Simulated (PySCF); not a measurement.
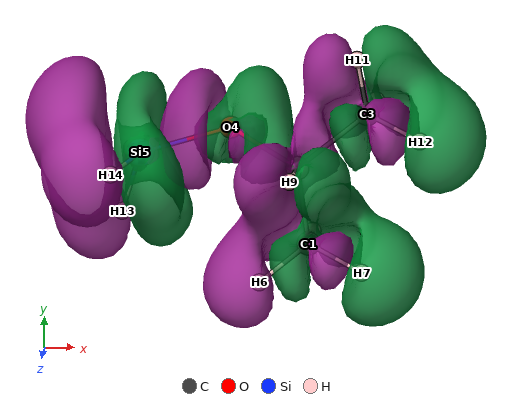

Figure. C$_{3}$H$_{9}$OSi, doublet, SMILES `CC(C)O[SiH2]`. Change of the electron density in a uniform field of 0.41 V/Å, surfaces at ±0.002 e/Å³ (green: gain, purple: loss).

Method: CAM-B3LYP/def2-SVPD; geometry: GFN2-xTB; program: PySCF. No frequency check shows the geometry to be a minimum. The stability of the open-shell solution wasn't checked. GFN2-xTB doesn't know the spin state, so this open-shell geometry is rough.

**Along which Cartesian direction does the field point?**

Along −x: electrons gather on the +x side, against the field.

**What dipole is induced, and what polarisability does it imply?**

The induced dipole is 1.60 D (along the field); α along this axis, from the fields in both directions, is 79 bohr³ (11.7 Å³).

**Which atoms gain and lose the most charge?**

Electrons gather most on H12 (Hirshfeld charge changes by −0.017 e) and leave Si5 most (+0.024 e); 0.141 electrons are displaced in all.

Run time: the PySCF run behind this (14 atoms in its input) took 2 min on one thread of Intel Xeon Platinum 8488C (Sapphire Rapids). The host was shared with other jobs, which can slow a run.
